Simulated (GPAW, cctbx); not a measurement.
## How far are the atoms of Sc2Bi from free atoms?

Aim: compute the bonding part of the density of Sc2Bi, find which reflections carry it, and see how it biases an ordinary refinement.

The start was made by putting kin elements into a known structure type; the compound need not exist, or be stable, in this form. All numbers below are calculated.

## Step 1: Relax the structure

The density hangs on the geometry, so cell and atoms are relaxed first, with the symmetry held. The cutoff is set higher than for the density because stress converges slowly with plane waves.

Settings: GPAW 26.7.0, PBE, 570 eV, 4×4×4 k-points, Fermi–Dirac width 0.1 eV, BFGS to 0.03 eV/Å.

```text
cell
1.0
     0.000000000    4.046000000    4.046000000
     4.046000000    0.000000000    4.046000000
     4.046000000    4.046000000    0.000000000
Bi Sc
2 4
Direct
0.250000000 0.250000000 0.250000000
0.000000000 0.000000000 0.000000000
0.625000000 0.125000000 0.625000000
0.625000000 0.625000000 0.125000000
0.125000000 0.625000000 0.625000000
0.625000000 0.625000000 0.625000000
```

```console
$ OMP_NUM_THREADS=1 mpirun -n 4 gpaw python run.py > gpaw.log
```

```text
BFGS:    0      -28.171714        1.205681
BFGS:    1      -28.232104        1.123237
BFGS:    2      -28.587774        0.468618
BFGS:    3      -28.673173        0.059424
BFGS:    4      -28.674800        0.002369
cell  6.0055 6.0055 6.0055  60.00 60.00 60.00
volume 153.152 A^3, largest force 0.000 eV/A, largest stress 0.01 GPa
```

The cell moved far, while the k-mesh and basis were chosen for the start, so the final shape may be somewhat biased.

After 4 steps the volume has changed by +15.6 % and the energy by -0.503 eV; the largest stress left is 0.01 GPa. It took 2.3 min on 4 cores of Arm Neoverse V1 (shared host), peak memory 1.1 GiB.

Relaxed structure: Fd-3m (no. 227, origin choice 1), a = 8.4930 Å, b = 8.4930 Å, c = 8.4930 Å, α = 90.00°, β = 90.00°, γ = 90.00°.

| atom | mult. | x | y | z |
| --- | --- | --- | --- | --- |
| Bi1 | 8 | 1/4 | 1/4 | 3/4 |
| Sc1 | 16 | 3/8 | 5/8 | 7/8 |

## Step 2: The all-electron density

X-rays see the whole electron density, so the PAW density is rebuilt with its core regions. Subtracting spherical free atoms from the same code cancels the cores and leaves the deformation density Δρ, the part due to bonding.

Settings: PBE, 450 eV, 5×5×5 k-points, Fermi–Dirac width 0.1 eV; primitive cell of 6 atoms.

```console
$ OMP_NUM_THREADS=1 mpirun -n 4 gpaw python run.py > gpaw.log
```

```text
|iter:   1|       0s |  -29.542164 | +0.84 |       |
|iter:   2|       1s |  -29.313573 | -0.19 | -1.33 |
|iter:   3|       2s |  -28.532797 | -0.10 | -1.39 |
...
|iter:  36|      40s |  -28.522197c| -7.10 | -6.68c|
|iter:  37|      41s |  -28.522197c| -7.25 | -6.80c|
|iter:  38|      42s |  -28.522197c| -7.50c| -6.66c|
```

```text
grid (60, 60, 60)  electrons 250.000  moved by bonding 1.046 e
deformation density beyond 0.5 A of the nuclei: max 0.068, min -0.045 e/A^3
atom        x       y       z   Voronoi charge  moment
Bi1    0.7500  0.7500  0.7500      0.035       0.00
Bi2    0.5000  0.5000  0.5000      0.035       0.00
Sc3    0.1250  0.6250  0.1250     -0.017       0.00
Sc4    0.1250  0.1250  0.6250     -0.017       0.00
Sc5    0.6250  0.1250  0.1250     -0.017       0.00
Sc6    0.1250  0.1250  0.1250     -0.017       0.00
mean inner potential of superposed free atoms 19.405 V
total magnetic moment 0.000 muB
```

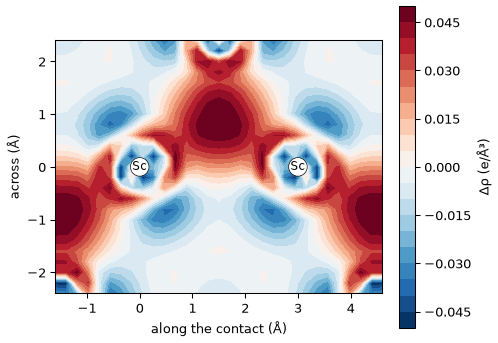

Deformation density in a plane through the shortest contact of the Sc atom at the origin; red gains electrons, blue loses them.

Sc gains most (-0.02 e) and Bi loses most (+0.04 e), which isn't the order of electronegativity: valence and coordination count too, and Voronoi cells cut space at the midplane whatever the atoms' sizes. Along the shortest contact from the Sc atom at the map's origin, Sc–Sc at 3.00 Å, Δρ is +0.02 e/Å³ at the midpoint and highest, +0.05, 2.34 Å from Sc (points within 0.5 Å of a nucleus left out): little piles up between the atoms, as is usual in a metallic crystal, which this run finds. Point values carry grid noise of about 0.01 e/Å³. The run needed 38 iterations, 50 s.

## Step 3: Structure factors

The Fourier components of Δρ, added to those of the free atoms, give the static X-ray structure factors; the Mott–Bethe relation turns them into the Fourier components V of the potential that fast electrons feel.

```text
static structure factors of the conventional cell: F in electrons, V (Mott-Bethe) in volts
   h  k  l      d  |F| table  |F| free   |F| DFT   change   |V| free  |V| DFT  change %
   1  1  1  4.9034   296.593   295.989   294.655   -1.334     0.995    1.235     24.1
   0  2  2  3.0027   583.840   583.548   584.831    1.283     5.427    5.341     -1.6
   1  3  1  2.5607   521.527   521.106   519.883   -1.223     5.711    5.771      1.1
   2  2  2  2.4517   240.328   239.825   238.579   -1.246     4.325    4.381      1.3
   0  4  0  2.1233   312.714   312.934   312.651   -0.283     0.508    0.518      1.9
   1  3  3  1.9484   263.197   263.245   262.561   -0.684     1.087    1.107      1.8
   2  4  2  1.7336   506.217   506.149   505.990   -0.159     3.550    3.553      0.1
   3  3  3  1.6345   448.889   448.849   449.498    0.649     3.771    3.758     -0.3
   1  5  1  1.6345   448.889   448.849   449.174    0.325     3.771    3.765     -0.2
   0  4  4  1.5014   666.483   666.530   666.837    0.307     5.624    5.619     -0.1
   1  5  3  1.4356   243.424   243.268   243.453    0.185     0.898    0.895     -0.3
   2  4  4  1.4155     0.000     0.000     0.154    0.154     0.000    0.002        -
   0  6  2  1.3429   458.928   458.797   458.899    0.102     2.769    2.767     -0.0
   3  5  3  1.2952   403.360   403.401   403.426    0.025     2.938    2.938     -0.0
```

The largest X-ray change among the ordinary reflections is -1.33 e on 111, 0.5 % of |F|. For electrons V goes as (Z − F)/g², so a change of F counts against Z − F, which is small at low angle and wherever the atoms' terms cancel: |V| of 111 moves by +24.1 % (0.99 to 1.24 V) against -0.5 % in |F|. 244 vanishes for spherical atoms and reaches 0.15 e through aspherical density alone. The last three rows change by 0.15 e or less, against 1.33 e at the top: the effect is concentrated at low angle. The tabulated Hartree–Fock atoms differ from the free DFT atoms by up to 0.60 e, so the choice of reference atom matters too.

## Step 4: Which functional?

The same geometry is run with other functionals, to see whether the bonding signal is larger than the spread between approximations. Free atoms are LDA for LDA and PBE otherwise; meta-GGAs and hybrids keep PBE cores. Any other changed setting is in the row's label.

```
   run  ΔF 111 (e)  ΔF 022 (e)  ΔF 222 (e)  q(Sc) (e)  moved (e)     time
   PBE      -1.334      +1.283      -1.246     -0.017      1.046     50 s
   LDA      -1.272      +1.255      -1.111     -0.012      1.009     52 s
r2SCAN      -1.127      +1.589      -1.605     +0.013      1.218  6.1 min
```

At the base's settings ΔF(111) spans -1.334 to -1.127 e, a spread of 16 % of the PBE value; over the three listed reflections the spread is at most 40 %, so the sign holds and the size hangs on the functional. Times are from shared hosts.

## Step 5: Refining ordinary atoms against data with bonding

Routine crystallography fits spherical atoms. To see the bias, intensities are simulated from tabulated atoms plus the DFT change ΔF, so that bonding alone can misfit (4752 reflections of the full sphere, merged to the counts below, to 0.5 Å, 1.5 % proportional noise plus counting noise, assumed isotropic U as listed, Δρ smeared by the mean U) and refined with cctbx over different ranges.

| range | data | R1 | GooF | U Bi1 (true 0.0061) | U Sc1 (true 0.0103) | largest shift (Å) | Δρ max, min (e/Å³) |
| --- | --- | --- | --- | --- | --- | --- | --- |
| all data | 151 | 0.0018 | 0.95 | 0.0061 | 0.0103 | 0.0000 | 0.17, -0.15 |
| low resolution, d > 0.84 | 39 | 0.0016 | 0.85 | 0.0061 | 0.0104 | 0.0000 | 0.08, -0.12 |
| high order, d < 0.75 | 100 | 0.0020 | 1.00 | 0.0061 | 0.0103 | 0.0000 | 0.14, -0.12 |
| occupancies free, d > 0.7 | 65 | 0.0016 | 0.86 | 0.0061 | 0.0103 | 0.0000 | 0.13, -0.15 |

With all data GooF is 0.95, so at this noise the bonding hardly shows; the top residual peak, near noise level, lies 1.47 Å from Bi and 2.28 Å from Sc. No U is off by more than 3 s.u. at low resolution. Symmetry fixes every coordinate, so the shifts are zero by construction. With Bi1 held at 1 and the scale free, the other occupancies refine to Sc1 0.999(0.002), within three s.u. of full. Reflections that vanish for spherical atoms get no phase and drop out of the difference map, which therefore understates the bond peaks.

## Step 6: Answer

Bonding moves 1.05 e in the primitive cell of Sc2Bi and changes the ordinary structure factors of the conventional cell in the table above by at most 1.33 e (111, 0.5 %), and among reflections above 2 % of the strongest by up to 0.5 % (222); it gives 244, zero for spherical atoms, 0.15 e. The shortest bond, Sc–Sc, has Δρ = +0.02 e/Å³ at its midpoint, with no localised bond charge. At the base's settings ΔF(111) spans -1.334 to -1.127 e, a spread of 16 % of the PBE value; over the three listed reflections the spread is at most 40 %, so the sign holds and the size hangs on the functional. With all data GooF is 0.95, so at this noise the bonding hardly shows. Limits: static density, frozen cores, no spin–orbit coupling.

[Outputs are excerpts: Python notices, other lines and further rows are left out; steps that failed or that the build refused (PBEsol, TPSS) are not shown.]

[Logs are printed without paths, hosts, clocks, repeated set-up lines and the standing remarks that a program may print on its own settings, such as how far it seeks lower states.]
